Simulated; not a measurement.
**Wannier-function calculation of ZnSe**

ZnSe (F-43m, 2 atoms in the cell), computed with maximally localised Wannier functions of HSE06 bands, plane waves, PAW, no spin polarisation (unnamed code).

The structure was built on a prototype by a generator. The geometry comes from this level: r2SCAN. It belongs to a series of runs on one base structure; here: anion s p.

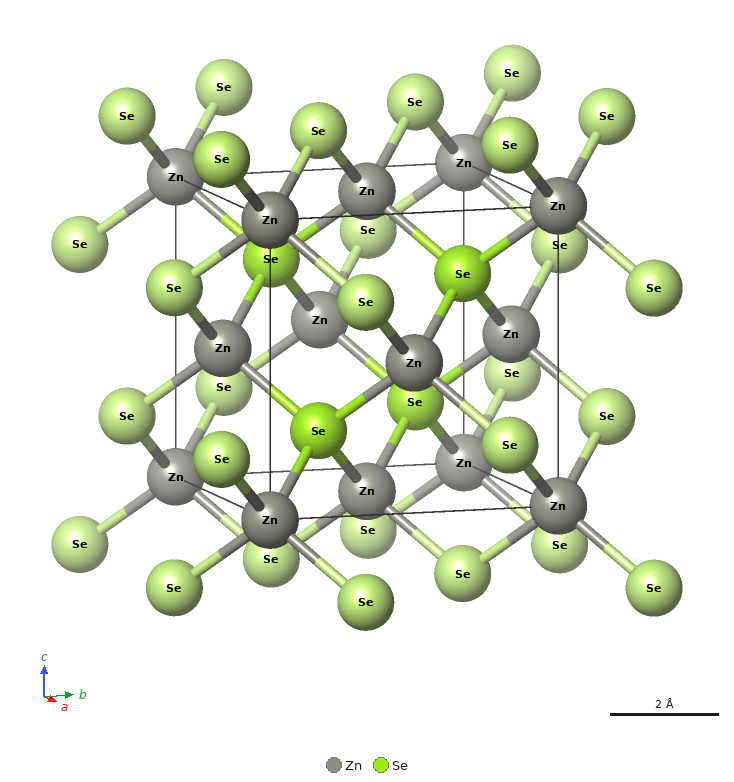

**Figure 1.** The input geometry (ball-and-stick view of the cell 4 times as large as that of the calculation, set on its symmetry axes, seen slightly off an axis; neighbours outside the cell are drawn fainter). An atom can appear more than once, as a periodic image.

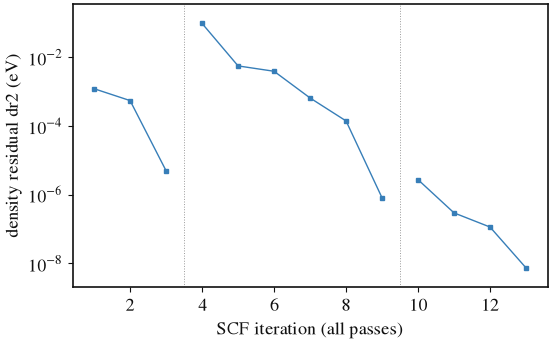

**Figure 2.** Convergence of the self-consistent field: density residual dr2 against the SCF iteration. The run starts with a semilocal functional; after that each stretch between dotted lines is one SCF of the hybrid functional between two exact rebuilds of the exchange operator by the outer loop. Early passes are stopped at a loose threshold. The passes take 3, 6 and 4 iterations.

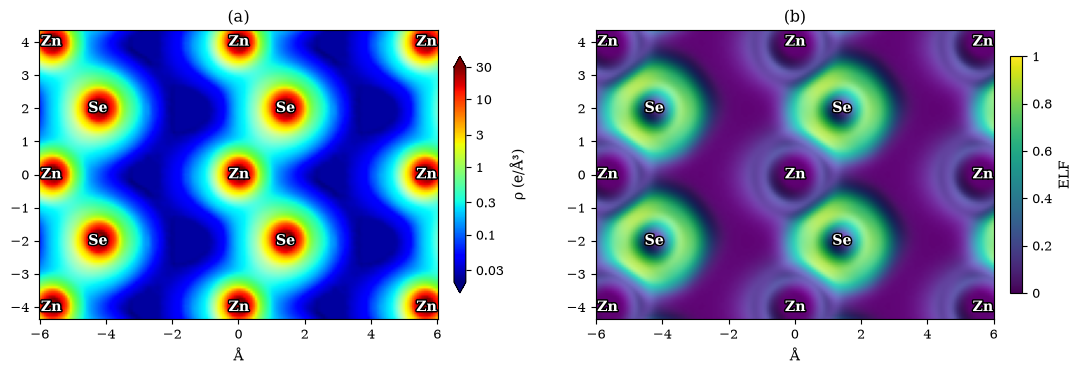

**Figure 3.** (a) valence charge density (pseudo); (b) ELF on the (101) plane of the conventional cell. Atoms in the plane: Zn and Se. Zn–Se (2.45 Å): ρ at the midpoint is about 0.47 e/Å³; the ELF is about 0.60 at the midpoint. Away from the nuclei the density in this plane falls to 0.01 e/Å³ at its lowest. In a PAW calculation such maps are meaningful between the atoms, not at the nuclei.

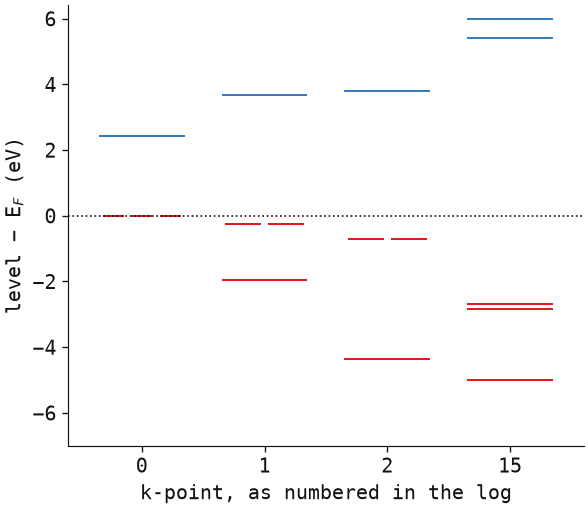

**Figure 4.** Kohn–Sham levels near the Fermi level (dotted) at the few k-points that the log prints; levels within 0.02 eV of each other stand side by side. Among these points the highest filled and lowest empty levels are 2.42 eV apart, which is the gap on the mesh.

These pictures come from the run below.

### Input file
```yaml
crystal:
  lattice:
    - [0.0, 2.8324206839, 2.8324206839]
    - [2.8324206839, 0.0, 2.8324206839]
    - [2.8324206839, 2.8324206839, 0.0]
  atoms:
    - { symbol: Zn, position: [0.0, 0.0, 0.0] }
    - { symbol: Se, position: [0.25, 0.25, 0.25] }
kpoints:
  mp_grid: { grid: [6, 6, 6] }
  band_path:
    path:
      - [0.0, 0.0, 0.0]
      - [-0.5, -0.5, 0.0]
      - [-0.375, -0.375, 0.25]
      - [-0.375, 0.0, 0.375]
      - [0.0, 0.0, 0.5]
      - [-0.5, -0.25, 0.25]
    npoints: 1
hamiltonian:
  xc: hse06
scf:
  occupations: { method: fixed }
  n_extra_bands: 6
output:
  forces: false
  stress: false
  eigenvalues: true
  wannier:
    kmesh: [6, 6, 6]
    projections: [{ species: Se, l: s, shell: 4 }, { species: Se, l: p, shell: 4 }]
    minimise: true
    write_hr: true
    conv_tol: 1.0e-08
    max_iter: 3000
  write_density: true
  write_potential: true
  elf: true
  volumetric_format: npy
```

### File wannier.win
```
! dft wannier90 interface
! projections by site (counted from 0) and shell: 1 4S, 1 4P
! states of the run's bands (counted from 1): 6-6, 12-14
! their least projectability: 0.8361
num_bands = 4
num_wann  = 4
num_iter  = 2000
conv_tol = 1e-8
conv_window = 5
guiding_centres = true
write_hr = true

begin unit_cell_cart
Ang
                      0.0             2.8324206839             2.8324206839
             2.8324206839                      0.0             2.8324206839
             2.8324206839             2.8324206839                      0.0
end unit_cell_cart

begin atoms_frac
Zn                       0.0                      0.0                      0.0
Se                      0.25                     0.25                     0.25
end atoms_frac

mp_grid = 6 6 6
```

Launched with:
```bash
dft run input.yaml --threads 4 --pin off --max-ram 3686MiB --backend cpu --events-out ev --progress --plain --runs-dir out
```

### The program's output
```
scf.n_extra_bands = 6 over 14 filled bands (N_el = 28.0): the run solves 20 bands
Engine: dft, aarch64-unknown-linux-gnu
Pseudopotentials: kind: paw
Pseudopotential: Zn, paw, valence charge 12, recommended cutoff 420 eV (normal), Zn.paw
Pseudopotential: Se, paw, valence charge 16, recommended cutoff 420 eV (normal), Se.paw
Functional definition: HSE06
  parameter a = 0.25
  parameter omega = 0.11/bohr
  exchange = pbe_x - a*pbe_x_sr(omega) + a*exact_x_sr(omega)
  correlation = pbe_c
davidson cushion auto → on  (no smearing: the cushion is to keep the highest requested band from converging to the state above it; pin scf.eigensolver.cushion to override)
Crystal: 2 atoms, lattice volume = 45.447 Å³
Basis set: ecut = 420 eV, 893 PW (Γ)
Bands: 20, of which v1, the nominal top of the filled ones, is band 14 counted from 1 (13 counted from 0)
Symmetry: 24 space group operations
Space group: F-43m (ITA 216), of the structure as read, at distance tolerance 3.6e-5 Å
k-points: 16 of 216 (time reversal used)
Non-local potential: Zn, projectors of the file, l = 0: 2, l = 1: 2, l = 2: 3, l = 3: 1
Non-local potential: Se, projectors of the file, l = 0: 2, l = 1: 2, l = 2: 3, l = 3: 1
PAW form: soft (Blöchl's): semilocal exchange-correlation on the pseudo side does not see the compensation charge
PAW frozen core: Zn, regenerated for the run's functional, and the local potential with it (the file was generated under x = pbe(κ = 0.804, μ = 0.2195149727645171), c = pbe(β = 0.06672455060314922))
PAW frozen core: Se, regenerated for the run's functional, and the local potential with it (the file was generated under x = pbe(κ = 0.804, μ = 0.2195149727645171), c = pbe(β = 0.06672455060314922))
PAW one-centre angular grid: Zn, 590 points (default); XC on 64 Gauss nodes
PAW one-centre angular grid: Se, 590 points (default); XC on 64 Gauss nodes
Initial density: superposition of atomic densities (neutral atoms: chi_scale 0, normalization atom), corrected by the library's trained network
Initial wavefunctions: pseudopotential atomic-orbital guess
Functional: x = pbe(κ = 0.804, μ = 0.2195149727645171), c = pbe(β = 0.06672455060314922), warm-up for x = pbe(κ = 0.804, μ = 0.2195149727645171) + 0.25 (exact − pbe) at short range (hse, ω = 0.20786987370883472 Å⁻¹), c = pbe(β = 0.06672455060314922); HSE06 as pw.x's `hse` composes it (authors' and Libxc's form: `xc: wpbeh`)
SCF iter   1: F=—  HF=-8789.522318 eV  |F-HF|=—  |Δ(HF+E_count)|=         —  Δρ=1.62e-3  dr2=1.22e-3  ethr=1.77e-3  ⟨swp⟩=9.1  Hψ=1550  notcnv=0
preconditioner: auto → none  [insulator: Δε(μ)=1.293 eV  Ē_g=13.681 eV  n_scr=14 (ndim 8)  ℏωp=23.4 eV  f_vac=0.121]
SCF iter   2: F=—  HF=-8789.521995 eV  |F-HF|=—  |Δ(HF+E_count)|=   3.23e-4  Δρ=1.32e-3  dr2=5.51e-4  ethr=4.37e-6  ⟨swp⟩=4.5  Hψ=1207  notcnv=0  defer=1
iter 3 solved again at ethr=1.78e-8 eV; its pass at ethr=1.97e-6 eV (dr2=4.99e-6 eV) is discarded
SCF iter   3: F=-8789.521775 eV  HF=-8789.521760 eV  |F-HF|=1.45e-5  |Δ(HF+E_count)|=   2.34e-4  Δρ=1.49e-4  dr2=5.00e-6  ethr=1.78e-8  ⟨swp⟩=3.1  Hψ=1664  notcnv=0
SCF 1 stopped early in 3 iterations: F = -8789.521775 eV  dr2 = 5.00e-6
  greatest PAW one-centre occupation: 1.000 electrons in one spin orbital (limit 2), on the Se atom at site 1 (counted from 0), in its partial waves of l = 2
Initial density: handed on by an earlier stage of this run
Initial wavefunctions: those handed on with the density
Functional: x = pbe(κ = 0.804, μ = 0.2195149727645171) + 0.25 (exact − pbe) at short range (hse, ω = 0.20786987370883472 Å⁻¹), c = pbe(β = 0.06672455060314922); HSE06 as pw.x's `hse` composes it (authors' and Libxc's form: `xc: wpbeh`)
Exchange kernel: α = 0.2500, screened, ω = 0.2079 Å⁻¹, Wigner–Seitz truncation, v(0) = 1046.6399 eV·Å³, q-mesh 6×6×6, nearest image of the exchange supercell L = 24.03 Å, pair-density grid 15×15×15, without the augmentation charges, whose exchange is taken in its separable form by FFT convolution over the k-point mesh (sized by the pseudopotential files, 24×24×24 at the most), smooth part of the exact exchange by density-matrix convolution
Frozen-core exchange: fock
SCF iter   1: F=—  HF=-8791.202315 eV  |F-HF|=—  |Δ(HF+E_count)|=         —  Δρ=2.04e-2  dr2=9.69e-2  ethr=1.78e-7  ⟨swp⟩=7.6  Hψ=1807  notcnv=0
preconditioner: auto → none  [insulator: Δε(μ)=2.367 eV  Ē_g=16.252 eV  n_scr=14 (ndim 8)  ℏωp=23.4 eV  f_vac=0.119]
SCF iter   2: F=—  HF=-8791.170967 eV  |F-HF|=—  |Δ(HF+E_count)|=   3.13e-2  Δρ=2.98e-3  dr2=5.63e-3  ethr=1.78e-7  ⟨swp⟩=5.2  Hψ=1524  notcnv=0
SCF iter   3: F=—  HF=-8791.175212 eV  |F-HF|=—  |Δ(HF+E_count)|=   4.25e-3  Δρ=4.33e-3  dr2=3.93e-3  ethr=1.78e-7  ⟨swp⟩=5.1  Hψ=1423  notcnv=0
SCF iter   4: F=—  HF=-8791.174879 eV  |F-HF|=—  |Δ(HF+E_count)|=   3.34e-4  Δρ=1.80e-3  dr2=6.57e-4  ethr=1.78e-7  ⟨swp⟩=4.0  Hψ=1107  notcnv=0
SCF iter   5: F=—  HF=-8791.175845 eV  |F-HF|=—  |Δ(HF+E_count)|=   9.66e-4  Δρ=7.80e-4  dr2=1.41e-4  ethr=1.78e-7  ⟨swp⟩=4.0  Hψ=1081  notcnv=0
SCF iter   6: F=-8791.175768 eV  HF=-8791.175768 eV  |F-HF|=2.66e-7  |Δ(HF+E_count)|=   7.66e-5  Δρ=1.98e-5  dr2=8.16e-7  ethr=1.78e-7  ⟨swp⟩=4.0  Hψ=1017  notcnv=0
SCF 2 stopped early in 6 iterations: F = -8791.175768 eV  dr2 = 8.16e-7
hybrid outer 1: dexx = +1.174e-2 eV, tail = 7.40e-5 eV
Exchange kernel: α = 0.2500, screened, ω = 0.2079 Å⁻¹, Wigner–Seitz truncation, v(0) = 1046.6399 eV·Å³, q-mesh 6×6×6, nearest image of the exchange supercell L = 24.03 Å, pair-density grid 15×15×15, without the augmentation charges, whose exchange is taken in its separable form by FFT convolution over the k-point mesh (sized by the pseudopotential files, 24×24×24 at the most), smooth part of the exact exchange by density-matrix convolution
Frozen-core exchange: fock
SCF iter   1: F=—  HF=-8791.175409 eV  |F-HF|=—  |Δ(HF+E_count)|=         —  Δρ=1.01e-4  dr2=2.75e-6  ethr=1.32e-6  ⟨swp⟩=2.4  Hψ=710  notcnv=0
preconditioner: auto → none  [insulator: Δε(μ)=2.421 eV  Ē_g=15.972 eV  n_scr=14 (ndim 8)  ℏωp=23.4 eV  f_vac=0.119]
iter 2 solved again at ethr=5.45e-10 eV; its pass at ethr=9.09e-9 eV (dr2=1.53e-7 eV) is discarded
SCF iter   2: F=—  HF=-8791.175409 eV  |F-HF|=—  |Δ(HF+E_count)|=   8.57e-9  Δρ=3.01e-5  dr2=2.97e-7  ethr=5.45e-10  ⟨swp⟩=2.0  Hψ=1871  notcnv=0
SCF iter   3: F=—  HF=-8791.175410 eV  |F-HF|=—  |Δ(HF+E_count)|=   8.25e-7  Δρ=2.13e-5  dr2=1.15e-7  ethr=5.45e-10  ⟨swp⟩=4.0  Hψ=993  notcnv=0
SCF iter   4: F=-8791.175410 eV  HF=-8791.175410 eV  |F-HF|=5.29e-10  |Δ(HF+E_count)|=   2.68e-8  Δρ=5.58e-6  dr2=7.45e-9  ethr=3.67e-10  ⟨swp⟩=3.0  Hψ=800  notcnv=0
SCF 3 converged in 4 iterations: F = -8791.175410 eV  dr2 = 7.45e-9
hybrid outer 2: dexx = +8.733e-7 eV, tail = 4.55e-8 eV, Δε = 3.94e-3 eV (about 1.54e-4 eV left of the loop's levels)
NSCF: frozen V_eff on 6 k-points
NSCF: frozen V_eff on 19 k-points
the Wannier pass solved 19 of the 216 points of its mesh, and has the states at the others by symmetry: states obtained by the crystal's operations at points that were solved too leave a residual of 1.75e-13 eV (read by the count's bands and the next), within 6.67e-6 eV
hybrid SCF converged: 2 outer / 10 inner (+3 warm-up), last move |dexx| = 8.73e-7 eV, tail = 4.55e-8 eV
Stability not checked: this state was not tested for a lower state beside it, because the functional holds exact exchange (a hybrid, or Hartree-Fock), whose exchange loop this test does not read (fock_operator; see scf.lower_state_search)
Free energy (F): -8791.175410 eV
Frozen-core exchange: fock
Harris-Foulkes:  -8791.175410 eV  (|F-HF|=5.29e-10)
Internal energy: -8791.175410 eV  (E = F + TS)
E sigma→0 (E₀):  -8791.175410 eV
Fermi energy:    6.154911 eV
--- Per-component energies (eV) ---
  E_band       = -454.500984
  E_kinetic    = 249.059819
  E_local      = -4399.211548  (includes V_loc(G=0)·N_el)
  E_nonlocal   = 22.322740
  E_hartree    = 2043.526440
  E_xc         = -192.363858
  E_vxc        = -120.108882  (∫ρ·V_xc dr)
  E_exx        = -110.171927  (= α·E_x^exact, valence–valence)
  E_paw        = -3681.637988  (= ΣΔE_a)
  E_vpaw       = -73.270840  (= ΣTr[D̂ρ^β])
  E_aug_tail   = -0.000900  (compensation charges beyond the density's cutoff)
  E_ewald      = -2722.267875
  E_core_change = -0.430313  (= ΣΔE_core)
  E_smearing   = -0.000000  (= −TS)
  E_closure    = -0.000000  (closes the sum)
  Σ components = -8791.175410   (vs F -8791.175410, Δ=1.82e-12)
--- Band table (eV; the first three rows and the last of 16) ---
  k-point 0: bands = ["-44.2323", "-44.2323", "-44.2323", "-44.2271", "-44.2271", "-8.2148", "-2.0955", "-2.0955", "-2.0955", "-1.7682", "-1.7682", "6.1549", "6.1549", "6.1549", "8.5769", "13.1045", "13.1045", "13.1045", "17.4376", "18.8865"]
  k-point 1: bands = ["-44.2322", "-44.2322", "-44.2322", "-44.2270", "-44.2270", "-8.0224", "-2.0716", "-2.0716", "-2.0549", "-1.7699", "-1.7699", "4.2063", "5.8906", "5.8906", "9.8189", "13.1579", "13.5338", "13.5338", "17.7895", "17.7895"]
  k-point 2: bands = ["-44.2322", "-44.2322", "-44.2322", "-44.2270", "-44.2270", "-7.5929", "-2.0309", "-2.0309", "-1.8538", "-1.7639", "-1.7639", "1.7840", "5.4382", "5.4382", "9.9618", "13.7808", "13.7808", "14.9489", "17.7693", "18.4589"]
  k-point 15: bands = ["-44.2323", "-44.2321", "-44.2320", "-44.2270", "-44.2269", "-7.0564", "-1.9617", "-1.9151", "-1.8344", "-1.7537", "-1.4515", "1.1632", "3.3193", "3.4776", "11.5547", "12.1435", "15.7058", "15.9960", "19.3653", "21.4889"]
Wannier search: line search 1 of at most 3000: gauge-dependent spread (as the search counts it) 2.1866550 Å², largest recent change 1.5e-1 Å² and fall left 2.3e-4 Å² against conv_tol 1.0e-8 Å², 0 stops escaped
```

### File bands.tsv
```
# k_distance	band_0	band_1	band_2	band_3	band_4	band_5	band_6	band_7	band_8	band_9	band_10	band_11	band_12	band_13	band_14	band_15	band_16	band_17	band_18	band_19
# fermi_ev = 6.154911
# lock_threshold_ev = 1e-6
# [0, 0, 0] at k_distance = 0.000000
# [-0.5, -0.5, 0] at k_distance = 1.109155
# [-0.375, -0.375, 0.25] at k_distance = 1.501300
# [-0.375, 0, 0.375] at k_distance = 2.180516
# [0, 0, 0.5] at k_distance = 2.859732
# [-0.5, -0.25, 0.25] at k_distance = 3.644022
# levels_relative_to = fermi_ev
# free_energy_ev = -8791.175410
# largest_residual_norms_ev = 1.191e-4 2.203e-4 1.223e-4 5.576e-5 8.291e-5 3.622e-4 9.176e-4 8.810e-4 1.967e-3 1.639e-3 1.026e-3 3.270e-4 4.259e-4 4.231e-4 9.144e-4 6.798e-4 9.220e-4 1.123e-3 9.710e-4 1.393e-3
0.000000	-50.387179	-50.387179	-50.387179	-50.381969	-50.381969	-14.369684	-8.250444	-8.250444	-8.250444	-7.923065	-7.923065	0.000000	0.000000	0.000000	2.422035	6.949587	6.949587	6.949587	11.282641	12.731616
1.109155	-50.387239	-50.386932	-50.386932	-50.381906	-50.381833	-13.214776	-8.128273	-8.032175	-8.032175	-7.881424	-7.689581	-5.146634	-2.315658	-2.315658	3.843145	4.494554	12.178364	12.832284	12.832284	15.357660
1.501300	-50.387162	-50.386972	-50.386972	-50.381893	-50.381845	-13.237178	-8.131180	-8.067026	-7.990745	-7.905174	-7.614338	-4.991554	-3.310521	-1.899084	4.558990	6.760891	10.282692	10.626360	10.961972	13.317063
2.180516	-50.387162	-50.386972	-50.386972	-50.381893	-50.381845	-13.237178	-8.131180	-8.067026	-7.990745	-7.905174	-7.614338	-4.991554	-3.310521	-1.899084	4.558990	6.760891	10.282692	10.626360	10.961972	13.317063
2.859732	-50.387072	-50.387066	-50.387066	-50.381889	-50.381889	-13.504770	-8.170570	-8.170570	-7.909591	-7.909591	-7.736984	-5.546212	-0.915898	-0.915898	3.653465	7.495943	7.495943	9.728869	12.327845	14.539281
3.644022	-50.387107	-50.387058	-50.386928	-50.381888	-50.381847	-13.210189	-8.113889	-8.080121	-7.958779	-7.932674	-7.580468	-4.926124	-3.009644	-2.786104	6.427503	6.898556	8.209319	8.762506	13.282841	15.354077
```

### File rho_z.tsv
```
# z_ang	rho[e/angstrom^3]
# format = dft-planar-average/11
# lattice	0.000000000	2.832420684	2.832420684
# lattice	2.832420684	0.000000000	2.832420684
# lattice	2.832420684	2.832420684	0.000000000
# sites	2
# site	30	0.000000000	0.000000000	0.000000000
# site	34	1.416210342	1.416210342	1.416210342
0.000000	1.302025e0
0.148357	1.213771e0
0.296715	9.911020e-1
0.445072	8.629948e-1
0.593429	9.446325e-1
0.741787	1.192927e0
0.890144	1.436613e0
1.038501	1.473737e0
1.186859	1.246659e0
1.335216	8.896717e-1
1.483573	5.738730e-1
1.631931	3.678739e-1
1.780288	2.522770e-1
1.928645	1.890317e-1
2.077003	1.507491e-1
2.225360	1.233518e-1
2.373717	1.030612e-1
2.522075	8.999464e-2
2.670432	8.416954e-2
2.818789	8.628356e-2
2.967146	9.940287e-2
3.115504	1.277683e-1
3.263861	1.801868e-1
3.412218	2.804962e-1
3.560576	4.714946e-1
3.708933	7.792191e-1
3.857290	1.121469e0
```

### File v_z.tsv
```
# z_ang	v_es[eV]	v_tot[eV]
# format = dft-planar-average/11
# xc	hse06
# density_cutoff_ev	1680
# datasets	Zn=:simpson_from_first_knot:soft:fock:shift=0	Se=:simpson_from_first_knot:soft:fock:shift=0
# lattice	0.000000000	2.832420684	2.832420684
# lattice	2.832420684	0.000000000	2.832420684
# lattice	2.832420684	2.832420684	0.000000000
# sites	2
# site	30	0.000000000	0.000000000	0.000000000
# site	34	1.416210342	1.416210342	1.416210342
0.000000	5.500095e-1	-8.869467e0
0.148357	-2.596313e-1	-9.934659e0
0.296715	-5.056871e-1	-1.030482e1
0.445072	-1.860929e-1	-9.999841e0
0.593429	5.302889e-1	-9.198061e0
0.741787	1.479082e0	-8.078857e0
0.890144	2.541914e0	-6.801446e0
1.038501	3.559533e0	-5.548263e0
1.186859	4.343001e0	-4.465999e0
1.335216	4.878770e0	-3.547688e0
1.483573	5.380958e0	-2.620119e0
1.631931	5.987609e0	-1.570767e0
1.780288	6.785032e0	-3.313430e-1
1.928645	7.816343e0	1.125736e0
2.077003	8.907518e0	2.611091e0
2.225360	9.730954e0	3.762307e0
2.373717	1.013145e1	4.419103e0
2.522075	1.021028e1	4.645701e0
2.670432	1.007089e1	4.507709e0
2.818789	9.680227e0	4.082028e0
2.967146	8.890513e0	3.232705e0
3.115504	7.757696e0	1.809441e0
3.263861	6.482917e0	-3.351236e-2
3.412218	5.205780e0	-1.998156e0
3.560576	3.977174e0	-3.914612e0
3.708933	2.819527e0	-5.692222e0
3.857290	1.668761e0	-7.356889e0
```

### File wannier.spreads.toml
```
omega_i_ang2 = 7.119568298187801
omega_d_ang2 = 0.0017676383143299809
omega_od_ang2 = 0.4377846083931888
omega_total_ang2 = 7.559120544895319
least_projectability = 0.8361279468746919
b_vectors_match_mmn = true
n_iter = 22
converged = true
rejected_fitted_steps = 0

[[wannier]]
r = [1.0181518618268184, 1.0181518618560674, 1.0181518618394816]
spread = 1.8897801362027407

[[wannier]]
r = [1.8142688220542191, 1.8142688220702419, 1.0181518618524803]
spread = 1.889780136212977

[[wannier]]
r = [1.8142688220621532, 1.0181518618222638, 1.8142688220354004]
spread = 1.8897801362176034

[[wannier]]
r = [1.018151861847692, 1.8142688220533847, 1.814268822073709]
spread = 1.8897801362620852

[[curvature_check]]
after_line_search = 9
omega_tilde_before_ang2 = 2.186163221881804
krylov_steps = 27
lowest_ritz_value_ang2 = -2.301178053227398
residual_ang2 = 1.115617041719713e-8
settled = true
first_negative_step = 2
curvature_along_ang2 = -0.7211657378596089
angle_rad = 1.5707963267948963
omega_tilde_after_ang2 = 1.3111917174674026
outcome = "escaped"

[[curvature_check]]
after_line_search = 22
omega_tilde_before_ang2 = 0.43955224670751875
krylov_steps = 15
lowest_ritz_value_ang2 = 1.6546150819335437
residual_ang2 = 6.3872010843922375e-9
settled = true
outcome = "no-negative-curvature"
```

### Results in brief

- outcome: converged
- space group (tolerance 0.01 Å): F-43m (216)
- electrons treated: 28
- free energy: −8791.1754 eV
- total spread of the Wannier functions: 7.559 Å²
- Fermi energy: 6.155 eV
- gap on the k-point mesh: 2.42 eV
- hardware: 4 threads of Arm Neoverse V2, 24 GiB of memory available, shared host
- wall time: 85 s (CPU time 5.4 min)
- peak memory: 1.5 GiB
